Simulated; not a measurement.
# 1T-TiSe2 monolayer in a perpendicular field

Wanted: the out-of-plane response of the 1T-TiSe2 monolayer. A positive field points along +c.

Method: plane-wave DFT, PBE-D3(BJ), built-in PAW, in the first sound run; inputs show where later runs differ.

### 1. The starting structure

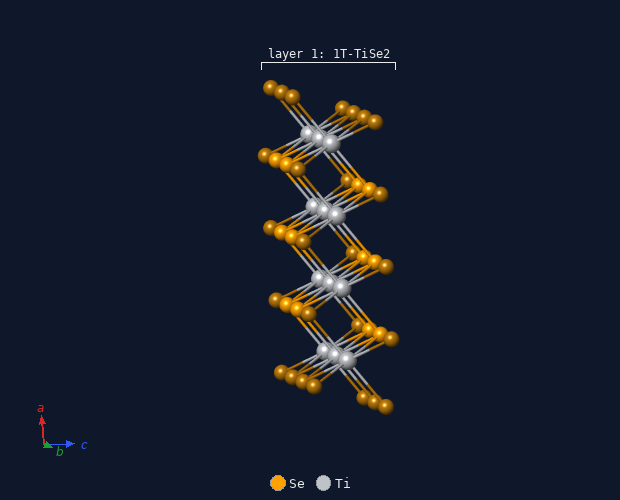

The starting structure, seen from the side, with the c axis across the page (selenium orange, titanium light grey). 3×2×1 cells are drawn. Some periodic images of atoms are drawn too.

The cell holds 3 atoms: 2 Se and 1 Ti. Cell: a = 3.540 Å, b = 3.540 Å, c = 21.405 Å, α = 90.0°, β = 90.0°, γ = 120.0°. Vacuum lies along c.

### 2. Relaxation

The starting cell is a guess, so the in-plane lattice and the atoms are relaxed first, with the slab cut off from its images along the normal. The program lengthens the vector along the normal by itself, so c and the volume that it reports differ from the typed ones.

input.yaml

```yaml
crystal:
  lattice:
    - [3.54, 0.0, 0.0]
    - [-1.77, 3.0657299294, 0.0]
    - [0.0, 0.0, 21.4049375912]
  atoms:
    - { symbol: Se, position: [0.6666666667, 0.3333333333, 0.4204637347] }
    - { symbol: Ti, position: [0.0, 0.0, 0.5] }
    - { symbol: Se, position: [0.3333333333, 0.6666666667, 0.5795362653] }
  periodic: [true, true, false]
kpoints:
  mp_grid: { grid: [12, 12, 1] }
hamiltonian:
  xc: pbe
  dispersion: d3bj
scf:
  occupations: { method: fermi_dirac, width: 0.05 }
  convergence: { dr2_threshold: 1.0e-09 }
relax:
  f_tol: 0.004
  max_steps: 90
  cell: {}
output:
  write_potential: true
  write_density: true
  volumetric_format: npy
```

Started as:

```
dft run input.yaml --threads 4 --pin off --max-ram 6144MiB --backend cpu --events-out ev --progress --plain --runs-dir out
```

Numbers of over 12 decimals in the logs are rounded to 6 here.

Log:

```text
Warning: crystal.periodic: the lattice vector that does not repeat stood 0.000° off the slab's normal, 21.405 Å along it as the deck builds it. The run solves the slab on a vector along the normal, 30.610 Å long, with every atom where it was (on the deck's vector they left 18.00 Å outside them, and the widest stretch free of ions among them is 1.70 Å). A fractional position that the run reports is one of the run's ce [...]
Warning: relax.cell: scf.convergence.dr2_threshold = 1e-9 eV is looser than the 1.66952013822e-10 eV advised for a relaxation that steers and ends on the stress (1e-10 eV for each atom of the cell: 3, times the square of relax.cell.stress_2d_tol = 0.05 N/m over 13.4 Å (the atoms' height at the walk's start and 5 Å past either face), 3.730e-2 GPa, over a crystal's default 0.05). What an SCF threshold leaves in a stress goes as its square root, and in the free energy as the threshold itself, and one threshold admits the most on a small cell: [figures from the program's tests cut] Set scf.convergence.dr2_threshold to 1.66952013822e-10 eV or tighter. [rest of the remark cut]
crystal.periodic: the lattice vector that does not repeat stood 0.000° off the slab's normal, 21.405 Å along it as the deck builds it. The run solves the slab on a vector along the normal, 30.610 Å long, with every atom where it was (on the deck's vector they left 18.00 Å outside them, and the widest stretch free of ions among them is 1.70 Å). A fractional position that the run reports is one of the run's cell, which [...]
Engine: dft, aarch64-unknown-linux-gnu
Pseudopotentials: kind: paw
Pseudopotential: Se, paw, valence charge 16, recommended cutoff 420 eV (normal), Se.paw
Pseudopotential: Ti, paw, valence charge 12, recommended cutoff 420 eV (normal), Ti.paw
Functional definition: PBE
  parameter kappa = 0.804
  parameter beta = 0.066725
  exchange = pbe_x(kappa = kappa, mu = beta*pi^2/3)
  correlation = pbe_c(beta = beta)
Crystal: 3 atoms, lattice volume = 332.199 Å³
Basis set: ecut = 420 eV, 6421 PW (Γ), exchange–correlation on 48×48×432 points (8 copies of the dense FFT grid, shifted against one another)
Bands: 27, of which v1, the nominal top of the filled ones, is band 22 counted from 1 (21 counted from 0)
Symmetry: 12 space group operations
Space group: P-3m1 (ITA 164), of the structure as read, at distance tolerance 6.9e-5 Å
k-points: 19 of 144
Non-local potential: Se, projectors of the file, l = 0: 2, l = 1: 2, l = 2: 3, l = 3: 1
Non-local potential: Ti, projectors of the file, l = 0: 3, l = 1: 2, l = 2: 3, l = 3: 1
PAW form: soft (Blöchl's): semilocal exchange-correlation on the pseudo side does not see the compensation charge
PAW one-centre angular grid: Se, 590 points (default); XC on 64 Gauss nodes
PAW one-centre angular grid: Ti, 590 points (default); XC on 64 Gauss nodes
Initial density: superposition of atomic densities (neutral atoms: chi_scale 0, normalization atom), corrected by the library's trained network
Initial wavefunctions: pseudopotential atomic-orbital guess
Functional: x = pbe(κ = 0.804, μ = 0.219515), c = pbe(β = 0.066725)
SCF iter   1: F=—  HF=-13441.836390 eV  |F-HF|=—  |Δ(HF+E_count)|=         —  Δρ=8.02e-4  dr2=2.64e-3  ethr=1.77e-3  ⟨swp⟩=10.5  Hψ=2829  notcnv=0
preconditioner: auto → LDOS  [insulator: Δε(μ)=0.127 eV  Ē_g=6.619 eV  σ=0.050 eV  W_gap=0.55  n_scr=18 (ndim 8)  ℏωp=8.1 eV  f_vac=0.767  D(μ)=0.80/eV (n_scr^D=6)  ε∞_Penn≈2.5  β→1.0]
SCF iter   2: F=—  HF=-13441.834731 eV  |F-HF|=—  |Δ(HF+E_count)|=   1.66e-3  Δρ=1.04e-3  dr2=1.04e-2  ethr=6.00e-6  ⟨swp⟩=4.0  Hψ=1411  notcnv=0
SCF iter   3: F=—  HF=-13441.834038 eV  |F-HF|=—  |Δ(HF+E_count)|=   6.92e-4  Δρ=6.30e-4  dr2=3.50e-3  ethr=6.00e-6  ⟨swp⟩=2.6  Hψ=770  notcnv=0
SCF iter   4: F=—  HF=-13441.833761 eV  |F-HF|=—  |Δ(HF+E_count)|=   2.77e-4  Δρ=1.56e-4  dr2=2.26e-4  ethr=6.00e-6  ⟨swp⟩=1.7  Hψ=571  notcnv=0
SCF iter   5: F=—  HF=-13441.833746 eV  |F-HF|=—  |Δ(HF+E_count)|=   1.50e-5  Δρ=3.09e-5  dr2=6.50e-6  ethr=5.15e-7  ⟨swp⟩=2.3  Hψ=716  notcnv=0
SCF iter   6: F=—  HF=-13441.833792 eV  |F-HF|=—  |Δ(HF+E_count)|=   4.57e-5  Δρ=4.03e-6  dr2=2.61e-7  ethr=1.48e-8  ⟨swp⟩=2.4  Hψ=738  notcnv=0
SCF iter   7: F=—  HF=-13441.833851 eV  |F-HF|=—  |Δ(HF+E_count)|=   5.90e-5  Δρ=1.79e-6  dr2=1.93e-8  ethr=5.92e-10  ⟨swp⟩=3.3  Hψ=957  notcnv=0
SCF iter   8: F=-13441.833851 eV  HF=-13441.833851 eV  |F-HF|=1.13e-9  |Δ(HF+E_count)|=   6.38e-9  Δρ=3.39e-7  dr2=8.50e-10  ethr=2.27e-12  ⟨swp⟩=9.7  Hψ=3997  notcnv=0
SCF 1 converged in 8 iterations: F = -13441.833851 eV  dr2 = 8.50e-10
  greatest PAW one-centre occupation: 1.000 electrons in one spin orbital (limit 2), on the Se atom at site 2 (counted from 0), in its partial waves of l = 2
relax step   1: F+E_penalty+E_count = -13441.83385076 eV  Δ(F+E_penalty+E_count) = +0.000e0 eV  max|allowed force component| = 1.490e0 eV/Å  Δτ_max = 0.0000 Å  P = -4.163 N/m  Ω = 332.199 Å³  fix = [c, alpha, beta]  reactions: c +0.000 N/m  (8 SCF iters, accepted)
Crystal: 3 atoms, lattice volume = 328.352 Å³
Basis set: ecut = 420 eV, 6397 PW (Γ), exchange–correlation on 48×48×432 points (8 copies of the dense FFT grid, shifted against one another)
Initial density: handed on by an earlier stage of this run
Initial wavefunctions: those handed on with the density
iter 1 solved again at ethr=7.81e-4 eV; its pass at ethr=3.10e-3 eV (dr2=3.44e-1 eV) is discarded
SCF iter   1: F=—  HF=-13442.115776 eV  |F-HF|=—  |Δ(HF+E_count)|=         —  Δρ=6.30e-3  dr2=3.45e-1  ethr=7.81e-4  ⟨swp⟩=1.7  Hψ=3117  notcnv=0
preconditioner: auto → LDOS  [metal: Δε(μ)=0.060 eV  Ē_g=7.028 eV  σ=0.050 eV  W_gap=0.28  n_scr=18 (ndim 8)  ℏωp=8.2 eV  f_vac=0.781  D(μ)=0.98/eV (n_scr^D=6)  β→1.0]
SCF iter   2: F=—  HF=-13442.160367 eV  |F-HF|=—  |Δ(HF+E_count)|=   4.46e-2  Δρ=8.24e-3  dr2=6.87e-1  ethr=7.81e-4  ⟨swp⟩=3.1  Hψ=870  notcnv=0
SCF iter   3: F=—  HF=-13442.076215 eV  |F-HF|=—  |Δ(HF+E_count)|=   8.42e-2  Δρ=1.30e-3  dr2=1.09e-2  ethr=7.81e-4  ⟨swp⟩=2.5  Hψ=853  notcnv=0
SCF iter   4: F=—  HF=-13442.075151 eV  |F-HF|=—  |Δ(HF+E_count)|=   1.06e-3  Δρ=3.22e-4  dr2=4.39e-4  ethr=2.47e-5  ⟨swp⟩=2.5  Hψ=829  notcnv=0
SCF iter   5: F=—  HF=-13442.075045 eV  |F-HF|=—  |Δ(HF+E_count)|=   1.05e-4  Δρ=7.57e-5  dr2=1.19e-5  ethr=9.99e-7  ⟨swp⟩=3.8  Hψ=1115  notcnv=0
SCF iter   6: F=—  HF=-13442.075071 eV  |F-HF|=—  |Δ(HF+E_count)|=   2.58e-5  Δρ=2.44e-5  dr2=1.50e-6  ethr=2.70e-8  ⟨swp⟩=3.0  Hψ=1074  notcnv=0
SCF iter   7: F=—  HF=-13442.075132 eV  |F-HF|=—  |Δ(HF+E_count)|=   6.11e-5  Δρ=7.41e-6  dr2=1.85e-7  ethr=3.41e-9  ⟨swp⟩=4.0  Hψ=1191  notcnv=0
[...]
Basis set: ecut = 420 eV, 6325 PW (Γ), exchange–correlation on 48×48×432 points (8 copies of the dense FFT grid, shifted against one another)
iter 1 solved again at ethr=2.58e-5 eV; its pass at ethr=3.10e-3 eV (dr2=1.13e-2 eV) is discarded
SCF iter   1: F=—  HF=-13442.098067 eV  |F-HF|=—  |Δ(HF+E_count)|=         —  Δρ=1.32e-3  dr2=1.00e-2  ethr=2.58e-5  ⟨swp⟩=2.7  Hψ=2960  notcnv=0
preconditioner: auto → LDOS  [metal: Δε(μ)=0.040 eV  Ē_g=7.111 eV  σ=0.050 eV  W_gap=0.19  n_scr=18 (ndim 8)  ℏωp=8.2 eV  f_vac=0.775  D(μ)=1.14/eV (n_scr^D=6)  β→1.0]
SCF iter   2: F=—  HF=-13442.098267 eV  |F-HF|=—  |Δ(HF+E_count)|=   2.00e-4  Δρ=1.20e-3  dr2=1.36e-2  ethr=2.27e-5  ⟨swp⟩=3.0  Hψ=832  notcnv=0
SCF iter   3: F=—  HF=-13442.096957 eV  |F-HF|=—  |Δ(HF+E_count)|=   1.31e-3  Δρ=2.32e-4  dr2=5.71e-4  ethr=2.27e-5  ⟨swp⟩=2.8  Hψ=805  notcnv=0
SCF iter   4: F=—  HF=-13442.096882 eV  |F-HF|=—  |Δ(HF+E_count)|=   7.53e-5  Δρ=6.70e-5  dr2=2.75e-5  ethr=1.30e-6  ⟨swp⟩=2.9  Hψ=809  notcnv=0
SCF iter   5: F=—  HF=-13442.096912 eV  |F-HF|=—  |Δ(HF+E_count)|=   2.97e-5  Δρ=1.46e-5  dr2=5.94e-7  ethr=6.24e-8  ⟨swp⟩=3.5  Hψ=953  notcnv=0
SCF iter   6: F=—  HF=-13442.096975 eV  |F-HF|=—  |Δ(HF+E_count)|=   6.35e-5  Δρ=4.84e-6  dr2=4.37e-8  ethr=1.35e-9  ⟨swp⟩=3.7  Hψ=1151  notcnv=0
SCF iter   7: F=—  HF=-13442.096976 eV  |F-HF|=—  |Δ(HF+E_count)|=   3.22e-7  Δρ=1.17e-6  dr2=3.72e-9  ethr=9.94e-11  ⟨swp⟩=2.9  Hψ=1048  notcnv=0
SCF iter   8: F=-13442.096976 eV  HF=-13442.096976 eV  |F-HF|=3.78e-9  |Δ(HF+E_count)|=   4.38e-8  Δρ=2.84e-7  dr2=1.95e-10  ethr=2.27e-12  ⟨swp⟩=11.6  Hψ=3563  notcnv=0
SCF 3 converged in 8 iterations: F = -13442.096976 eV  dr2 = 1.95e-10
relax step   3: F+E_penalty+E_count = -13442.09697571 eV  Δ(F+E_penalty+E_count) = -2.184e-2 eV  max|allowed force component| = 3.883e-2 eV/Å  Δτ_max = 0.0530 Å  P = -0.519 N/m  Ω = 325.136 Å³  energy of the carried Pulay correction = +9.320e-5 eV  fix = [c, alpha, beta]  reactions: c -0.000 N/m  (8 SCF iters, accepted)
[...]
relax step   4: F+E_penalty+E_count = -13442.09870536 eV  Δ(F+E_penalty+E_count) = -1.730e-3 eV  max|allowed force component| = 1.170e-2 eV/Å  Δτ_max = 0.0041 Å  P = -0.159 N/m  Ω = 322.394 Å³  energy of the carried Pulay correction = +1.299e-4 eV  fix = [c, alpha, beta]  reactions: c -0.000 N/m  (8 SCF iters, accepted)
[...]
relax step   5: F+E_penalty+E_count = -13442.09889030 eV  Δ(F+E_penalty+E_count) = -1.849e-4 eV  max|allowed force component| = 7.840e-5 eV/Å  Δτ_max = 0.0018 Å  P = +0.004 N/m  Ω = 321.194 Å³  energy of the carried Pulay correction = +1.461e-4 eV  fix = [c, alpha, beta]  reactions: c +0.000 N/m  (6 SCF iters, accepted)
Initial wavefunctions: pseudopotential atomic-orbital guess (no wavefunctions were taken with the density)
iter 1 solved again at ethr=1.78e-6 eV; its pass at ethr=3.10e-3 eV (dr2=7.84e-4 eV) is discarded
SCF iter   1: F=—  HF=-13442.098609 eV  |F-HF|=—  |Δ(HF+E_count)|=         —  Δρ=1.22e-5  dr2=1.07e-7  ethr=1.78e-6  ⟨swp⟩=4.9  Hψ=4460  notcnv=0
eigensolver tolerance schedule: the retry pair's looser diagonalisation over-reported the residual by 7306.66 of it (diagonalisation noise at an unbounded share of the residual, at the tolerance the schedule requests for it); recorded, not acted on — ethr = c·dr2/N_el stays at c = 1.0e-1
preconditioner: auto → LDOS  [metal: Δε(μ)=0.056 eV  Ē_g=7.133 eV  σ=0.050 eV  W_gap=0.27  n_scr=18 (ndim 8)  ℏωp=8.3 eV  f_vac=0.776  D(μ)=1.08/eV (n_scr^D=6)  β→1.0]
SCF iter   2: F=—  HF=-13442.098704 eV  |F-HF|=—  |Δ(HF+E_count)|=   9.49e-5  Δρ=5.08e-6  dr2=2.46e-7  ethr=2.44e-10  ⟨swp⟩=5.5  Hψ=1684  notcnv=0
SCF iter   3: F=—  HF=-13442.098704 eV  |F-HF|=—  |Δ(HF+E_count)|=   9.15e-8  Δρ=2.03e-6  dr2=2.78e-8  ethr=2.44e-10  ⟨swp⟩=2.4  Hψ=962  notcnv=0
SCF iter   4: F=—  HF=-13442.098704 eV  |F-HF|=—  |Δ(HF+E_count)|=   2.12e-9  Δρ=6.82e-7  dr2=1.34e-9  ethr=6.32e-11  ⟨swp⟩=2.9  Hψ=734  notcnv=0
SCF iter   5: F=-13442.098704 eV  HF=-13442.098704 eV  |F-HF|=7.09e-10  |Δ(HF+E_count)|=   4.72e-9  Δρ=1.20e-7  dr2=6.43e-11  ethr=2.27e-12  ⟨swp⟩=14.8  Hψ=3867  notcnv=0
SCF 6 converged in 5 iterations: F = -13442.098704 eV  dr2 = 6.43e-11
relax step   6: F+E_penalty+E_count = -13442.09870406 eV  Δ(F+E_penalty+E_count) = +1.862e-4 eV  max|allowed force component| = 1.826e-5 eV/Å  Δτ_max = 0.0000 Å  P = +0.006 N/m  Ω = 321.194 Å³  fix = [c, alpha, beta]  reactions: c +0.000 N/m  stress off target by 6.46e-3 N/m on what of the cell is left free  SCF on the basis re-selected at this cell (its energy is not comparable with the rows above)  (5 SCF iters)
basis re-selected at this cell: Δ(F+E_penalty+E_count) = +1.862e-4 eV, ΔP = +0.003 N/m vs the last step (what re-selecting the basis moved, of the pressure what is left beyond the Pulay correction that the steps carried, after the strain that the cell walked since its last selection, with what the two solves' SCF thresholds leave and, on support functions, any second-order correction that the steps lacked; it is no m [...]
WARN: The output density's exchange-correlation potential varies sharply where the density is thin. Do not read a vacuum level from v_tot or v_xc, or from such a field of the output density. On a cell that repeats whose density bears no net charge and no dipole along the vacuum's axis use v_es (v_loc + v_h of the components); under efield.dipole_correction with no amplitude use v_es + v_field, which holds any externa [...]
SCF converged after 5 iterations
Free energy (F): -13442.098704 eV
Harris-Foulkes:  -13442.098704 eV  (|F-HF|=7.09e-10)
Internal energy: -13442.090491 eV  (E = F + TS)
E sigma→0 (E₀):  -13442.094597 eV
Entropy (-TS):   -0.008213 eV (-2.738 meV/atom)
Fermi energy:    -5.291283 eV
--- Per-component energies (eV) ---
  E_band       = -1576.433969
  E_kinetic    = 509.664838
  E_local      = -106091.002873  (includes V_loc(G=0)·N_el)
  E_nonlocal   = -1185.176227
  E_hartree    = 52620.254222
  E_xc         = -306.955759
  E_vxc        = -319.660874  (∫ρ·V_xc dr)
  E_paw        = -4868.896547  (= ΣΔE_a)
  E_vpaw       = 269.232489  (= ΣTr[D̂ρ^β])
  E_aug_tail   = -0.001083  (compensation charges beyond the density's cutoff)
  E_ewald      = 45880.943341
  E_disp       = -0.920402  (pairwise vdW)
  E_smearing   = -0.008213  (= −TS)
  E_closure    = -0.000000  (closes the sum)
  Σ components = -13442.098704   (vs F -13442.098704, Δ=0.00e0)
--- Forces (eV/Å), atoms counted from 1 ---
  atom   1  Se    -0.00000000    -0.00000000     0.00001826
  atom   2  Ti     0.00000000     0.00000000     0.00000000
  atom   3  Se     0.00000000     0.00000000    -0.00001826
  max |Σ_I F_I| component: 3.47e-18 eV/Å
--- 2D stress c σ (N/m, compression-positive) ---
        0.006458       0.000000      -0.000000
        0.000000       0.006458       0.000000
       -0.000000       0.000000       0.000000
  P = ½ c Tr σ = 0.0065 N/m
--- Band table (eV; the first three rows and the last of 19) ---
  k-point 0: bands = [... 18 lower, -7.3537, -6.8238, -4.7458, -4.7458, -4.6585, -4.6585, -4.4919, -1.6820, ... 1 higher]
  k-point 1: bands = [... 18 lower, -7.3344, -6.5320, -5.5872, -5.2468, -4.6447, -4.2012, -4.1368, -2.0807, ... 1 higher]
  k-point 2: bands = [... 18 lower, -7.2983, -6.8270, -6.2877, -5.7292, -4.7695, -3.8710, -3.8567, -2.6117, ... 1 higher]
  k-point 18: bands = [... 18 lower, -9.2802, -8.0342, -7.5934, -7.5934, -3.9897, -3.7669, -3.7669, -2.2672, ... 1 higher]
  the weakly bound empty levels are not read free of the cell's end (no_gap_told)
--- Relaxed structure (5 steps of the walk, 5 accepted, 1 SCFs on fresh bases) ---
  F+E_penalty+E_count = -13442.09870406 eV   max|allowed force component| = 1.826e-5 eV/Å   (the final SCF, on the basis selected at the relaxed cell)
  cell:  # Å, volume = 321.1943 Å³
    - [3.480870, 0, 0]
    - [-1.740435, 3.014522, 0]
    - [0, 0, 30.609875]
  atoms:
    - { symbol: Se, position: [0.666667, 0.333333, 0.298468] }
    - { symbol: Ti, position: [0, 0, 0.349641] }
    - { symbol: Se, position: [0.333333, 0.666667, 0.400814] }
```

Wall time 14 s (4 threads of Arm Neoverse V2, shared host); peak memory 0.72 GiB.

Relaxation path:

```
step  energy less that of the first step (eV)  largest force component (eV/Å)  volume (Å³)
   1                                   0.0000                          1.4901       332.20
   2                                  -0.2413                          0.4426       328.35
   3                                  -0.2631                          0.0388       325.14
   4                                  -0.2649                          0.0117       322.39
   5                                  -0.2650                          0.0001       321.19
  6*                                  -0.2649                          0.0000       321.19
```

Relaxation steps marked * repeat the geometry before them on a plane-wave basis chosen anew for their cell, so energy and pressure can jump there.

The run keeps the 12 symmetry operations that it works with, so distortions that break them were not tested.

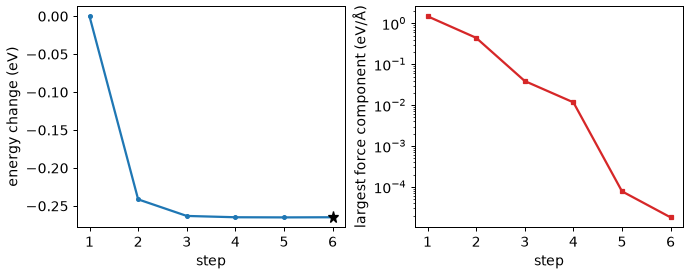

Energy and largest force along the relaxation. Stars mark steps on a basis chosen anew.

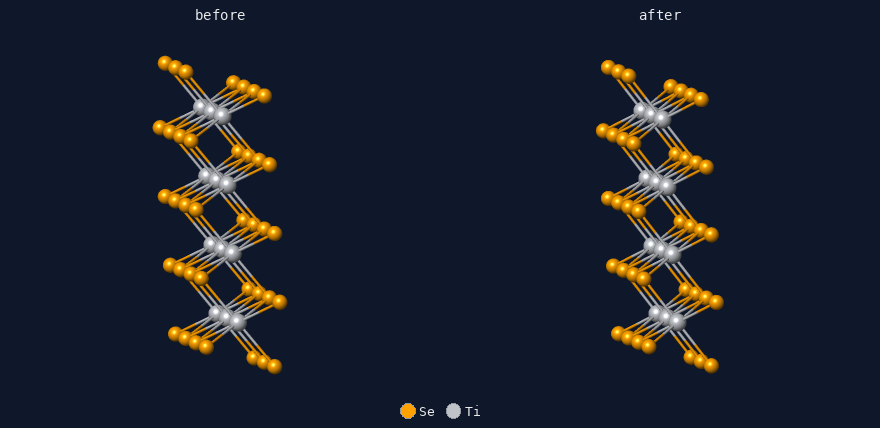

The structure before and after the relaxation, drawn at the same scale.

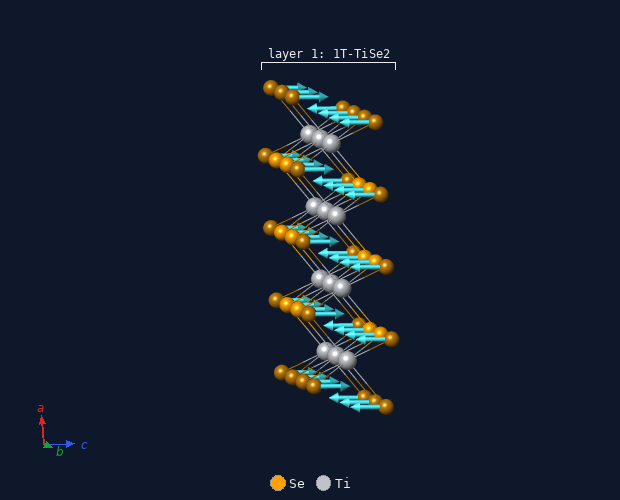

Displacements in the relaxation, exaggerated, measured against the changing cell; the longest in the cell stands for 0.14 Å. 3×2×1 cells are drawn. Some periodic images of atoms are drawn too.

```
cell as run  before  after  change
      a (Å)   3.540  3.481  -1.7 %
      b (Å)   3.540  3.481  -1.7 %
```

The atoms that moved most (Å, along periodic axes as changes of fractional coordinates times the final cell, across vacuum about the mean position):

| atom | dx | dy | dz | length |
| --- | --- | --- | --- | --- |
| Se3 | 0.000 | 0.000 | -0.136 | 0.136 |
| Se1 | 0.000 | 0.000 | 0.136 | 0.136 |

Final coordinates:

```cif
data_structure
_symmetry_space_group_name_H-M 'P 1'
_symmetry_Int_Tables_number 1
_cell_length_a 3.4809
_cell_length_b 3.4809
_cell_length_c 30.6099
_cell_angle_alpha 90.000
_cell_angle_beta 90.000
_cell_angle_gamma 120.000
_cell_volume 321.19
loop_
_atom_site_label
_atom_site_type_symbol
_atom_site_fract_x
_atom_site_fract_y
_atom_site_fract_z
_atom_site_occupancy
Se1 Se 0.66667 0.33333 0.29847 1
Ti2 Ti 0.00000 0.00000 0.34964 1
Se3 Se 0.33333 0.66667 0.40081 1
```

This step gave:

```
energy at zero smearing : -13442.0946 eV
```

The lattice constant a goes from 3.540 to 3.481 Å.

[end of part 1 of 3]

[Logs are printed without paths, hosts, clocks, repeated set-up lines and the standing remarks that a program may print on its own settings, such as how far it seeks lower states.]

[Hosts, paths, dates, database ids (printed as entryN), source tags and the programs' standing remarks are cut or masked in the printed files.]

[Maps of the electrostatic potential energy from the program leave out the sawtooth potential of an applied field or a dipole correction, so their vacuum need not be flat; planar profiles and work functions include it.]
